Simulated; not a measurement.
# Molecular dynamics of CH6AlF2N (part 4 of 5)

CH6AlF2N; UKS PBE0/STO-3G. It belongs to a series of runs on one base structure; here: dynamics from the start.

Geometry of the input (Å):
```
Al -0.7764  -0.7445  -0.7096
C  1.0166  -0.5237  0.6969
F  -0.3509  -1.1781  -2.2389
F  -1.9969  -1.5310  0.0655
H  0.2320  0.5436  0.2383
N  -0.6328  1.4419  -0.2717
H  1.8818  0.1402  0.7272
H  0.6920  -0.7052  1.7219
H  1.4336  -1.4736  0.3360
H  -0.2560  2.1032  -0.9357
H  -1.2431  1.9273  0.3701
```

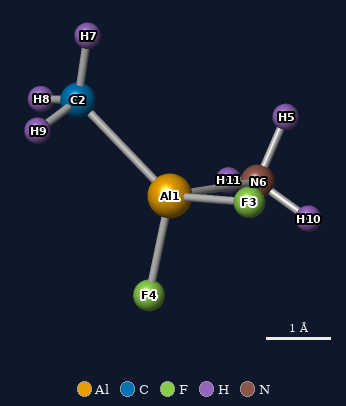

*The geometry at step 95 of the log (ball-and-stick view, seen at a tilt; atoms are numbered from 1 in the order of the input).*

### Trajectory as extended XYZ, continued
```
11
Properties=species:S:1:pos:R:3:forces:R:3 step=71 time_fs=35.5 energy=-14457.03414 temperature=2382.4
Al   -0.5747   -0.7427   -0.5623    1.9666   0.7164   1.6391
C     0.9442   -0.8848    0.5931    1.0594   0.0907   0.3203
F    -0.4033   -1.0245   -2.1159    0.2675  -0.0313  -2.0865
F    -1.9493   -1.3422   -0.0248   -1.7716  -0.3494   0.7305
H    -0.1171    2.0704   -0.4256    0.8297  -0.4619   0.1467
N    -0.8211    1.2934   -0.4311   -0.7016   0.5624  -0.4596
H     1.8275   -0.2366    0.3022   -1.0676  -0.8905   0.4353
H     0.7298   -0.6918    1.6508   -0.1989   0.7501  -0.0658
H     1.3074   -1.9155    0.6900    0.2744  -0.0346  -0.7015
H    -1.4079    1.6050   -1.2378   -0.4079  -0.1274  -0.4754
H    -1.4280    1.5673    0.3733   -0.2500  -0.2244   0.5168
11
Properties=species:S:1:pos:R:3:forces:R:3 step=73 time_fs=36.5 energy=-14456.79477 temperature=2182.8
Al   -0.5714   -0.7504   -0.5602    2.4031   1.0499   1.7309
C     0.9662   -0.8957    0.6074    0.9711   0.2013   0.3037
F    -0.4060   -1.0168   -2.1196    0.2780  -0.0448  -1.9526
F    -1.9513   -1.3314   -0.0278   -1.8933  -0.4443   0.8025
H    -0.0861    2.1013   -0.4714   -1.1494  -2.1125   0.2500
N    -0.8435    1.2963   -0.4387    3.1701   0.8909  -1.1205
H     1.8910   -0.2813    0.3453   -1.3393  -1.0297   0.1654
H     0.7848   -0.6921    1.6734   -0.3671   0.5812  -0.2059
H     1.2704   -1.9490    0.6879    0.3850   0.0522  -0.5919
H    -1.4568    1.5892   -1.1849   -1.1428   0.3620  -2.4886
H    -1.4428    1.5799    0.3070   -1.3153   0.4939   3.1070
11
Properties=species:S:1:pos:R:3:forces:R:3 step=75 time_fs=37.5 energy=-14456.51950 temperature=1951.9
Al   -0.5672   -0.7579   -0.5574    2.7270   1.3241   1.7403
C     0.9889   -0.9065    0.6219    0.6175  -0.0137   0.3637
F    -0.4085   -1.0091   -2.1243    0.2824  -0.0470  -1.7499
F    -1.9543   -1.3208   -0.0304   -1.9412  -0.5083   0.8465
H    -0.0655    2.1126   -0.5148   -2.2718  -2.7355   0.3741
N    -0.8638    1.2999   -0.4470    4.5721   0.9286  -1.5715
H     1.9419   -0.3357    0.3899   -1.2502  -0.8999  -0.2107
H     0.8363   -0.6869    1.6941   -0.5291   0.3354  -0.3573
H     1.2370   -1.9820    0.6801    0.4322   0.2850  -0.3994
H    -1.5161    1.5766   -1.1552   -1.1610   0.4700  -3.3317
H    -1.4697    1.5970    0.2696   -1.4777   0.8612   4.2958
11
Properties=species:S:1:pos:R:3:forces:R:3 step=77 time_fs=38.5 energy=-14456.56438 temperature=1985.7
Al   -0.5621   -0.7648   -0.5541    2.9327   1.5233   1.6786
C     1.0121   -0.9174    0.6367   -0.0276  -0.4439   0.3863
F    -0.4108   -1.0014   -2.1299    0.2827  -0.0391  -1.4875
F    -1.9583   -1.3105   -0.0326   -1.9037  -0.5405   0.8598
H    -0.0661    2.0983   -0.5546   -2.5359  -2.4882   0.4377
N    -0.8811    1.3041   -0.4564    2.5128   1.3253  -1.3005
H     1.9810   -0.3986    0.4325   -0.8082  -0.5567  -0.6334
H     0.8827   -0.6785    1.7114   -0.6858   0.0654  -0.4495
H     1.2078   -2.0121    0.6686    0.4475   0.5610  -0.1409
H    -1.5859    1.5682   -1.1562   -0.0601   0.1271  -2.5042
H    -1.5097    1.6218    0.2718   -0.1544   0.4664   3.1535
11
Properties=species:S:1:pos:R:3:forces:R:3 step=79 time_fs=39.5 energy=-14456.65615 temperature=2061.3
Al   -0.5559   -0.7712   -0.5501    3.0120   1.6566   1.5583
C     1.0352   -0.9285    0.6518   -0.8844  -0.9052   0.2802
F    -0.4130   -0.9937   -2.1362    0.2807  -0.0229  -1.1762
F    -1.9633   -1.3005   -0.0343   -1.7763  -0.5429   0.8416
H    -0.0905    2.0605   -0.5904   -1.9233  -1.4836   0.3826
N    -0.8968    1.3092   -0.4667   -1.1854   1.3590  -0.6209
H     2.0126   -0.4667    0.4690   -0.1289  -0.1091  -1.0266
H     0.9226   -0.6694    1.7244   -0.8193  -0.1736  -0.4385
H     1.1829   -2.0370    0.6557    0.4485   0.7520   0.1543
H    -1.6560    1.5610   -1.1808    1.4283  -0.2808  -0.9491
H    -1.5510    1.6510    0.3035    1.5480  -0.2496   0.9943
11
Properties=species:S:1:pos:R:3:forces:R:3 step=82 time_fs=41.0 energy=-14456.43144 temperature=1871.7
Al   -0.5446   -0.7797   -0.5431    2.8905   1.7673   1.2911
C     1.0684   -0.9467    0.6748   -1.9683  -1.2032  -0.2245
F    -0.4161   -0.9823   -2.1468    0.2768   0.0107  -0.6448
F    -1.9723   -1.2860   -0.0362   -1.4283  -0.4983   0.7608
H    -0.1561    1.9830   -0.6380    0.7207   1.2284  -0.0751
N    -0.9226    1.3183   -0.4827   -6.3222  -0.5280   0.5242
H     2.0595   -0.5697    0.5046    0.6789   0.4178  -1.3669
H     0.9675   -0.6593    1.7366   -0.9077  -0.3896  -0.2385
H     1.1534   -2.0609    0.6400    0.4230   0.6816   0.5851
H    -1.7326    1.5446   -1.2309    2.7688  -0.5366   0.8379
H    -1.5825    1.6887    0.3639    2.8677  -0.9500  -1.4494
11
Properties=species:S:1:pos:R:3:forces:R:3 step=84 time_fs=42.0 energy=-14456.28103 temperature=1746.8
Al   -0.5357   -0.7845   -0.5378    2.6661   1.7760   1.0685
C     1.0887   -0.9601    0.6900   -2.0896  -0.9847  -0.7785
F    -0.4179   -0.9746   -2.1543    0.2750   0.0354  -0.2650
F    -1.9793   -1.2766   -0.0369   -1.1090  -0.4416   0.6779
H    -0.1953    1.9419   -0.6699    2.5683   2.7565  -0.5035
N    -0.9447    1.3241   -0.4931   -8.0137  -2.0784   1.2003
H     2.0977   -0.6341    0.5124    0.5875   0.5287  -1.3277
H     0.9867   -0.6570    1.7415   -0.8561  -0.4219  -0.0455
H     1.1389   -2.0686    0.6360    0.3801   0.3697   0.8112
H    -1.7524    1.5276   -1.2567    2.7655  -0.4813   1.3277
H    -1.5708    1.7034    0.3901    2.8260  -1.0584  -2.1656
11
Properties=species:S:1:pos:R:3:forces:R:3 step=86 time_fs=43.0 energy=-14456.44115 temperature=1881.0
Al   -0.5259   -0.7888   -0.5322    2.3494   1.7266   0.8240
C     1.1073   -0.9741    0.7046   -1.7079  -0.5532  -1.4124
F    -0.4196   -0.9669   -2.1619    0.2759   0.0596   0.1215
F    -1.9869   -1.2675   -0.0373   -0.7379  -0.3688   0.5789
H    -0.2111    1.9260   -0.7064    2.5122   2.5144  -0.5208
N    -0.9722    1.3286   -0.5026   -6.3658  -2.2920   1.3279
H     2.1412   -0.6935    0.5077   -0.0336   0.5086  -1.0757
H     0.9977   -0.6587    1.7460   -0.7136  -0.3808   0.1231
H     1.1280   -2.0728    0.6397    0.3170  -0.0764   0.9586
H    -1.7462    1.5061   -1.2702    1.9686  -0.2703   1.1774
H    -1.5325    1.7081    0.3960    2.1357  -0.8678  -2.1024
11
Properties=species:S:1:pos:R:3:forces:R:3 step=88 time_fs=44.0 energy=-14456.68339 temperature=2081.8
Al   -0.5153   -0.7924   -0.5263    1.9623   1.6299   0.5706
C     1.1246   -0.9887    0.7180   -1.1627  -0.1485  -1.9887
F    -0.4212   -0.9592   -2.1695    0.2813   0.0818   0.5031
F    -1.9948   -1.2585   -0.0374   -0.3314  -0.2865   0.4706
H    -0.2040    1.9334   -0.7476    0.6515   0.8316  -0.0062
N    -1.0040    1.3315   -0.5113   -1.5040  -1.5585   0.7238
H     2.1842   -0.7481    0.4928   -0.8404   0.4790  -0.6902
H     1.0020   -0.6640    1.7516   -0.5009  -0.2937   0.2059
H     1.1202   -2.0777    0.6525    0.2435  -0.5078   1.0205
H    -1.7217    1.4821   -1.2729    0.3510   0.0827   0.2687
H    -1.4742    1.7048    0.3824    0.8497  -0.3099  -1.0782
11
Properties=species:S:1:pos:R:3:forces:R:3 step=90 time_fs=45.0 energy=-14456.54957 temperature=1968.8
Al   -0.5040   -0.7954   -0.5201    1.5245   1.4952   0.3200
C     1.1409   -1.0033    0.7298   -0.8116   0.0168  -2.3792
F    -0.4226   -0.9515   -2.1768    0.2930   0.1009   0.8698
F    -2.0029   -1.2497   -0.0372    0.0952  -0.2016   0.3595
H    -0.1907    1.9487   -0.7887   -1.2261  -0.7932   0.5710
N    -1.0367    1.3334   -0.5195    4.0881  -1.2608  -0.2942
H     2.2194   -0.7980    0.4713   -1.4721   0.5025  -0.2783
H     1.0015   -0.6720    1.7591   -0.2458  -0.1866   0.1653
H     1.1146   -2.0874    0.6750    0.1759  -0.7458   1.0042
H    -1.6940    1.4589   -1.2734   -1.7050   0.4810  -1.2142
H    -1.4078    1.6987    0.3590   -0.7162   0.5916   0.8762
11
Properties=species:S:1:pos:R:3:forces:R:3 step=93 time_fs=46.5 energy=-14456.05957 temperature=1556.9
Al   -0.4860   -0.7990   -0.5108    0.8036   1.2427  -0.0277
C     1.1642   -1.0254    0.7440   -1.0371  -0.3709  -2.4726
F    -0.4245   -0.9398   -2.1868    0.3250   0.1221   1.3702
F    -2.0148   -1.2366   -0.0367    0.7378  -0.0866   0.2000
H    -0.1949    1.9554   -0.8396   -2.3395  -1.8208   0.9049
N    -1.0798    1.3344   -0.5324    8.1074  -1.4204  -1.7196
H     2.2451   -0.8636    0.4350   -1.6948   0.6262   0.1950
H     0.9972   -0.6872    1.7728    0.1582  -0.0125  -0.0996
H     1.1094   -2.1149    0.7265    0.1263  -0.5202   0.8426
H    -1.6869    1.4334   -1.2985   -3.1539   0.7494  -1.9882
H    -1.3242    1.7026    0.3450   -2.0330   1.4910   2.7949
11
Properties=species:S:1:pos:R:3:forces:R:3 step=95 time_fs=47.5 energy=-14456.08329 temperature=1571.9
Al   -0.4736   -0.8008   -0.5045    0.2947   1.0649  -0.2308
C     1.1786   -1.0404    0.7509   -1.7230  -0.9398  -2.2023
F    -0.4255   -0.9319   -2.1927    0.3558   0.1301   1.6602
F    -2.0224   -1.2280   -0.0362    1.1460  -0.0284   0.1050
H    -0.2242    1.9395   -0.8631   -1.9764  -1.6148   0.7267
N    -1.1020    1.3340   -0.5423    6.8401  -1.0427  -1.7139
H     2.2423   -0.9001    0.4125   -1.3021   0.7288   0.3276
H     0.9956   -0.6976    1.7811    0.4027   0.1180  -0.3252
H     1.1075   -2.1398    0.7712    0.1432  -0.0698   0.6361
H    -1.7179    1.4250   -1.3378   -2.2367   0.6599  -0.4222
H    -1.2911    1.7216    0.3661   -1.9444   0.9936   1.4388
11
Properties=species:S:1:pos:R:3:forces:R:3 step=97 time_fs=48.5 energy=-14456.11223 temperature=1593.7
Al   -0.4611   -0.8023   -0.4983   -0.2265   0.8796  -0.4094
C     1.1917   -1.0562    0.7561   -2.7242  -1.5370  -1.7269
F    -0.4264   -0.9239   -2.1978    0.3940   0.1343   1.9145
F    -2.0294   -1.2194   -0.0356    1.5274   0.0139   0.0214
H    -0.2720    1.9084   -0.8798   -0.7731  -0.7647   0.2205
N    -1.1195    1.3327   -0.5533    4.0306  -0.8104  -0.8863
H     2.2273   -0.9295    0.3930   -0.5462   0.8165   0.2812
H     0.9979   -0.7070    1.7863    0.5929   0.2697  -0.5015
H     1.1069   -2.1653    0.8218    0.1933   0.4143   0.3555
H    -1.7701    1.4229   -1.3810   -0.8095   0.5049   1.5197
H    -1.2766    1.7499    0.4004   -1.6586   0.0789  -0.7889
11
Properties=species:S:1:pos:R:3:forces:R:3 step=99 time_fs=49.5 energy=-14455.92154 temperature=1432.5
Al   -0.4487   -0.8034   -0.4923   -0.7449   0.6811  -0.5678
C     1.2026   -1.0732    0.7599   -3.7801  -1.9703  -1.1737
F    -0.4271   -0.9159   -2.2018    0.4393   0.1345   2.1358
F    -2.0356   -1.2108   -0.0351    1.8752   0.0440  -0.0498
H    -0.3267    1.8704   -0.8946    1.1433   0.6025  -0.5953
N    -1.1343    1.3309   -0.5650    0.7582  -1.2352   0.3277
H     2.2071   -0.9512    0.3761    0.3592   0.8623   0.0946
H     1.0058   -0.7137    1.7868    0.7025   0.4445  -0.5698
H     1.1083   -2.1870    0.8759    0.2582   0.7575   0.0338
H    -1.8301    1.4256   -1.4101    0.3665   0.3411   2.7929
H    -1.2779    1.7790    0.4276   -1.3776  -0.6621  -2.4285
11
Properties=species:S:1:pos:R:3:forces:R:3 step=101 time_fs=50.5 energy=-14455.69703 temperature=1244.7
Al   -0.4366   -0.8042   -0.4864   -1.2432   0.4754  -0.7134
C     1.2104   -1.0917    0.7628   -4.4704  -2.0936  -0.7507
F    -0.4275   -0.9078   -2.2048    0.4905   0.1287   2.3259
F    -2.0408   -1.2021   -0.0345    2.1819   0.0659  -0.1073
H    -0.3706    1.8380   -0.9151    2.8367   1.8279  -1.3774
N    -1.1485    1.3283   -0.5764   -1.8424  -1.8527   1.4200
H     2.1902   -0.9647    0.3601    1.0304   0.8312  -0.0953
H     1.0204   -0.7162    1.7819    0.7174   0.6328  -0.5084
H     1.1121   -2.2015    0.9303    0.3168   0.8516  -0.2752
H    -1.8870    1.4316   -1.4130    1.0777   0.1865   3.2216
H    -1.2923    1.8021    0.4321   -1.0954  -1.0536  -3.1397
11
Properties=species:S:1:pos:R:3:forces:R:3 step=104 time_fs=52.0 energy=-14455.92913 temperature=1440.0
Al   -0.4193   -0.8053   -0.4782   -1.9287   0.1762  -0.9168
C     1.2155   -1.1226    0.7660   -4.1057  -1.4975  -0.7385
F    -0.4277   -0.8956   -2.2070    0.5739   0.1066   2.5510
F    -2.0466   -1.1891   -0.0338    2.5537   0.0875  -0.1670
H    -0.3871    1.8217   -0.9702    1.9368   1.4620  -1.0751
N    -1.1722    1.3220   -0.5917   -1.3014  -1.3477   1.3271
H     2.1832   -0.9705    0.3345    0.8989   0.5571  -0.0380
H     1.0548   -0.7080    1.7660    0.5800   0.8720  -0.2655
H     1.1235   -2.2089    1.0062    0.3560   0.4690  -0.5858
H    -1.9527    1.4436   -1.3610    1.1311   0.0276   2.4306
H    -1.3329    1.8180    0.3837   -0.6945  -0.9127  -2.5220
11
Properties=species:S:1:pos:R:3:forces:R:3 step=106 time_fs=53.0 energy=-14456.19700 temperature=1664.8
Al   -0.4086   -0.8058   -0.4731   -2.3365  -0.0065  -1.0393
C     1.2148   -1.1448    0.7674   -3.1019  -0.5841  -1.0458
F    -0.4274   -0.8873   -2.2069    0.6308   0.0855   2.6586
F    -2.0488   -1.1804   -0.0335    2.7424   0.0946  -0.1900
H    -0.3731    1.8292   -1.0204   -0.2094   0.2810  -0.0656
N    -1.1891    1.3165   -0.6008    1.4454  -0.7242   0.1574
H     2.1895   -0.9673    0.3169    0.1879   0.2216   0.2232
H     1.0849   -0.6924    1.7518    0.4186   0.9141  -0.1555
H     1.1354   -2.2076    1.0503    0.3418  -0.0415  -0.6320
H    -1.9831    1.4522   -1.2963    0.3620  -0.0068   0.9931
H    -1.3688    1.8175    0.3205   -0.4811  -0.2337  -0.9041
11
Properties=species:S:1:pos:R:3:forces:R:3 step=108 time_fs=54.0 energy=-14456.12714 temperature=1606.6
Al   -0.3987   -0.8064   -0.4684   -2.7018  -0.1696  -1.1427
C     1.2115   -1.1674    0.7679   -1.9896   0.5529  -1.2917
F    -0.4269   -0.8790   -2.2055    0.6864   0.0629   2.7292
F    -2.0497   -1.1716   -0.0332    2.8856   0.0922  -0.2009
H    -0.3608    1.8396   -1.0713   -1.9112  -0.6062   0.7992
N    -1.2051    1.3105   -0.6097    4.3064  -0.8514  -1.1795
H     2.1976   -0.9621    0.3014   -0.5637  -0.1637   0.4735
H     1.1190   -0.6683    1.7360    0.2255   0.7790  -0.2028
H     1.1505   -2.2067    1.0884    0.3052  -0.5553  -0.5602
H    -2.0104    1.4607   -1.2223   -0.9220  -0.0107  -0.8692
H    -1.4094    1.8150    0.2491   -0.3208   0.8699   1.4449
11
Properties=species:S:1:pos:R:3:forces:R:3 step=110 time_fs=55.0 energy=-14455.84809 temperature=1373.2
Al   -0.3898   -0.8071   -0.4640   -3.0203  -0.3076  -1.2176
C     1.2067   -1.1896    0.7674   -1.0929   1.6079  -1.2691
F    -0.4260   -0.8707   -2.2026    0.7381   0.0410   2.7586
F    -2.0491   -1.1628   -0.0330    2.9828   0.0756  -0.2006
H    -0.3663    1.8445   -1.1149   -2.7125  -0.9441   1.2228
N    -1.2182    1.3040   -0.6195    5.7825  -1.2171  -1.9847
H     2.2005   -0.9584    0.2903   -1.0488  -0.5131   0.5705
H     1.1552   -0.6368    1.7183    0.0016   0.4457  -0.3959
H     1.1685   -2.2110    1.1212    0.2566  -0.8324  -0.4481
H    -2.0463    1.4690   -1.1563   -1.8416  -0.1213  -2.3001
H    -1.4529    1.8208    0.1913   -0.0454   1.7654   3.2642
11
Properties=species:S:1:pos:R:3:forces:R:3 step=113 time_fs=56.5 energy=-14455.79195 temperature=1321.1
Al   -0.3785   -0.8083   -0.4584   -3.3874  -0.4673  -1.2641
C     1.1979   -1.2203    0.7649   -0.3792   2.4510  -0.7084
F    -0.4239   -0.8582   -2.1957    0.8027   0.0111   2.7195
F    -2.0453   -1.1494   -0.0329    3.0396   0.0200  -0.1818
H    -0.4222    1.8359   -1.1589   -2.2665  -0.4678   0.9156
N    -1.2308    1.2927   -0.6364    2.9279  -0.1797  -0.7481
H     2.1861   -0.9627    0.2834   -1.0464  -0.8373   0.3241
H     1.2088   -0.5830    1.6838   -0.3879  -0.2632  -0.6842
H     1.2000   -2.2318    1.1624    0.1429  -0.5154  -0.4046
H    -2.1304    1.4780   -1.0985   -0.5361  -0.7327  -2.3037
H    -1.5167    1.8596    0.1610    1.0905   0.9813   2.3359
11
Properties=species:S:1:pos:R:3:forces:R:3 step=115 time_fs=57.5 energy=-14455.79495 temperature=1321.5
Al   -0.3724   -0.8093   -0.4551   -3.5425  -0.5457  -1.2519
C     1.1915   -1.2385    0.7624   -0.3177   2.4416  -0.1721
F    -0.4220   -0.8499   -2.1894    0.8347  -0.0070   2.6378
F    -2.0409   -1.1405   -0.0330    3.0177  -0.0340  -0.1582
H    -0.4872    1.8239   -1.1769   -0.9646   0.4623   0.0389
N    -1.2363    1.2849   -0.6486   -0.9175   0.7247   1.1925
H     2.1639   -0.9751    0.2831   -0.5802  -0.8824  -0.0800
H     1.2404   -0.5493    1.6531   -0.6454  -0.6886  -0.6889
H     1.2228   -2.2523    1.1850    0.0111   0.0390  -0.4827
H    -2.1953    1.4762   -1.0879    1.2254  -1.1704  -1.5147
H    -1.5480    1.8986    0.1707    1.8791  -0.3396   0.4793
11
Properties=species:S:1:pos:R:3:forces:R:3 step=117 time_fs=58.5 energy=-14455.62402 temperature=1178.3
Al   -0.3676   -0.8104   -0.4524   -3.6164  -0.5977  -1.2147
C     1.1849   -1.2546    0.7598   -0.5079   2.1424   0.2784
F    -0.4197   -0.8415   -2.1818    0.8578  -0.0274   2.5127
F    -2.0349   -1.1317   -0.0332    2.9449  -0.0954  -0.1246
H    -0.5612    1.8166   -1.1947    0.6765   1.6301  -1.1711
N    -1.2424    1.2775   -0.6598   -4.1609   0.8821   3.0753
H     2.1363   -0.9959    0.2819    0.1224  -0.8061  -0.5967
H     1.2658   -0.5221    1.6159   -0.8478  -0.9471  -0.4866
H     1.2457   -2.2724    1.2029   -0.1678   0.5880  -0.5687
H    -2.2487    1.4634   -1.0918    2.4745  -1.4050  -0.7535
H    -1.5615    1.9346    0.1852    2.2245  -1.3640  -0.9504
```

Cost: the PBE0/STO-3G dynamics run behind this (11 atoms in its input) needed 8 min of wall time on one thread of Arm Neoverse V1, with a peak memory of 0.13 GiB. Launch command: `dft run input.yaml --threads 1 --pin off --max-ram 2048MiB --backend cpu --events-out ev --progress --plain --runs-dir out`. The host was shared, and the program was a development build.
